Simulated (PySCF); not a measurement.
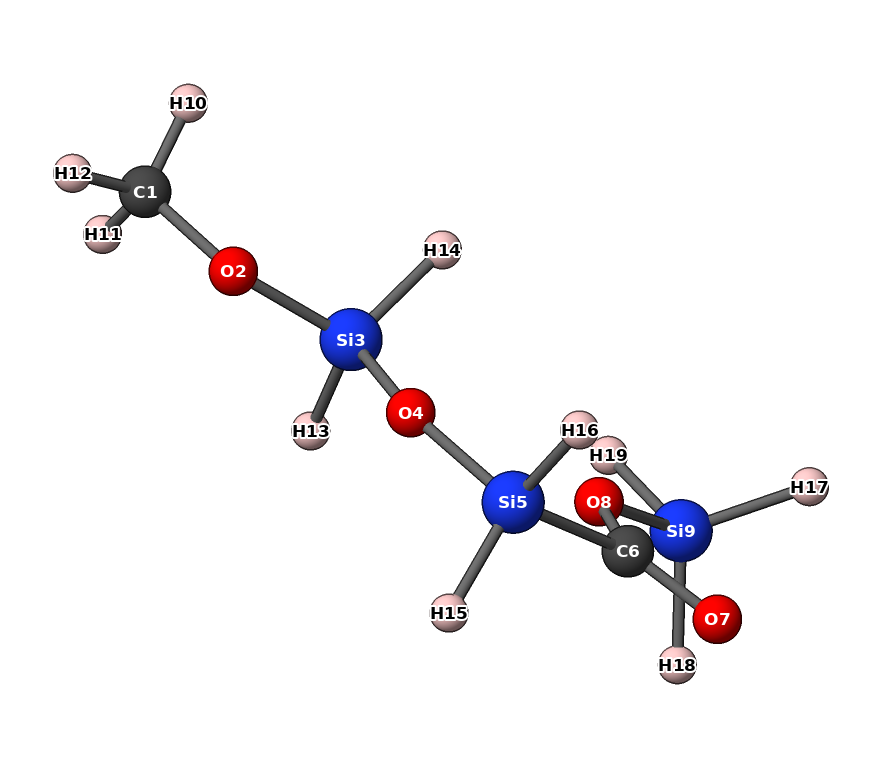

The questions are on isotropic NMR shieldings of the Si atoms. Computed geometry: GFN2-xTB optimisation. No frequency run is at hand to confirm it as a minimum. Properties computed with GIAO PBE0/pcSseg-1 NMR shielding, non-relativistic, gas phase (PySCF 2.14.0).

Give the isotropic NMR shieldings of the Si atoms atom by atom.

```csv
atom,σ (ppm)
Si3,386.5
Si5,404.1
Si9,392.6
```

The geometry is semi-empirical. Around Si such bond lengths and angles can be off by a tenth of an ångström or more and by several degrees, and values that hang on the shape move with them.

Run time: the PBE0/pcSseg-1 NMR shielding run behind this (19 atoms in its input) took 2.8 min (wall time) on one thread of Intel Xeon at 2.5 GHz, with a peak memory of 0.99 GiB. The host was shared with other jobs, which can slow a run.
